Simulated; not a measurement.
# CH6BNOSi: one change and its effect

System: CH6BNOSi.
Method of run A: RKS PBE0-D4/def2-TZVPP.

The geometry comes from this level: PBE0-D4/def2-TZVP. Text and figures count atoms from 1; the logs count them from 0 in places.

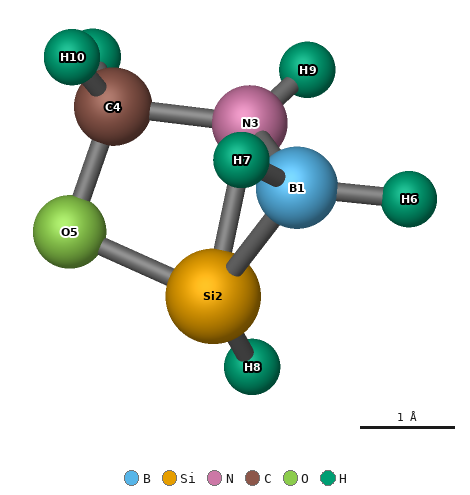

**Figure 1.** The input geometry (ball-and-stick view, seen at a tilt; atoms are numbered from 1 in the order of the input).

**Input, run A**
```yaml
crystal:
  periodic: [false, false, false]
  atoms:
    - {symbol: B, position_ang: [-1.439149, 0.079726, 0.209541]}
    - {symbol: Si, position_ang: [-0.120134, -1.375885, 0.003825]}
    - {symbol: N, position_ang: [0.079648, 0.427513, 0.515346]}
    - {symbol: C, position_ang: [0.999502, 0.520333, -0.633366]}
    - {symbol: O, position_ang: [1.011003, -0.807070, -1.122992]}
    - {symbol: H, position_ang: [-2.061231, -0.009027, 1.230600]}
    - {symbol: H, position_ang: [-1.905897, 0.579231, -0.774102]}
    - {symbol: H, position_ang: [0.525986, -2.375820, 0.904652]}
    - {symbol: H, position_ang: [0.352295, 0.870116, 1.378580]}
    - {symbol: H, position_ang: [0.624909, 1.216108, -1.390747]}
    - {symbol: H, position_ang: [1.998468, 0.817874, -0.300737]}
basis:
  gaussian: {orbitals: def2-TZVPP}
hamiltonian: {xc: pbe0, dispersion: d4}
output: {orbitals: {seedname: orbitals}}
```

Hardware: 4 threads of Arm Neoverse V2, 23 GiB of memory available, shared host.

**Output (run A)**
```
Functional definition: PBE0
  parameter a = 0.25
  parameter kappa = 0.804
  parameter beta = 0.06672455060314922
  exchange = (1 - a)*pbe_x(kappa = kappa, mu = beta*pi^2/3) + a*exact_x
  correlation = pbe_c(beta = beta)
1300 factors; their error is unknown
mean field evaluation 1: about -13209.2478 eV, gradient 6.5e1 eV
mean field evaluation 2: about -13193.0389 eV, gradient 1.1e2 eV
mean field evaluation 4: about -13218.3952 eV, gradient 5.8e0 eV
mean field evaluation 8: about -13218.4763 eV, gradient 4.6e-1 eV
mean field evaluation 16: about -13218.4766 eV, gradient 8.3e-5 eV
mean field -13218.47656090 eV, -485.7700538080 hartree, gradient 8.3e-5 eV, S^2 0.000000; 0 other end points of the search recorded, 0 dependent functions left out
reference -13218.47659440 eV, -485.7700550388 hartree; 23, 23 occupied and 227, 227 virtual orbitals, 1300 factors
Total energy: -13218.68213556 eV, -485.7776085372 hartree
```

The input of run B differs as follows (lines with − go, lines with + come):
```diff
-  gaussian: {orbitals: def2-TZVPP}
+  gaussian: {orbitals: def2-SVP}
```

How does run B compare with run A?

The total energy of run B is 208.1 kcal/mol higher, which measures the change of settings and not a stability. The LUMO goes from −1.20 to −0.99 eV. The basis functions go from 250 to 104.

**Output (run B)**
```
Functional definition: PBE0
  parameter a = 0.25
  parameter kappa = 0.804
  parameter beta = 0.06672455060314922
  exchange = (1 - a)*pbe_x(kappa = kappa, mu = beta*pi^2/3) + a*exact_x
  correlation = pbe_c(beta = beta)
1171 factors; their error is unknown
mean field evaluation 1: about -13202.8238 eV, gradient 5.3e1 eV
mean field evaluation 2: about -13194.5619 eV, gradient 7.9e1 eV
mean field evaluation 4: about -13209.3771 eV, gradient 4.0e0 eV
mean field evaluation 8: about -13209.4516 eV, gradient 2.5e-1 eV
mean field evaluation 16: about -13209.4517 eV, gradient 5.0e-5 eV
mean field -13209.45168191 eV, -485.4383956221 hartree, gradient 5.0e-5 eV, S^2 0.000000; 0 other end points of the search recorded, 0 dependent functions left out
reference -13209.45170816 eV, -485.4383965869 hartree; 23, 23 occupied and 81, 81 virtual orbitals, 1171 factors
Total energy: -13209.65724932 eV, -485.4459500853 hartree
```

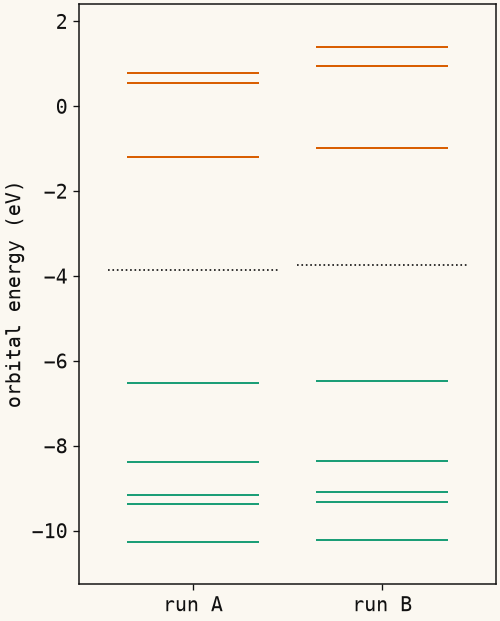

**Figure 2.** The five highest filled and three lowest empty orbital energies of the two runs; the dotted lines part filled from empty levels. The HOMO–LUMO gap is 5.32 eV in run A and 5.49 eV in run B.

**The two runs side by side**

| quantity | run A | run B |
| --- | --- | --- |
| outcome | converged | converged |
| total energy (hartree) | −485.777609 | −485.445950 |
| HOMO (eV) | −6.53 | −6.48 |
| LUMO (eV) | −1.20 | −0.99 |
| basis functions | 250 | 104 |
| wall time (shared host) | 2.2 s | 0.9 s |
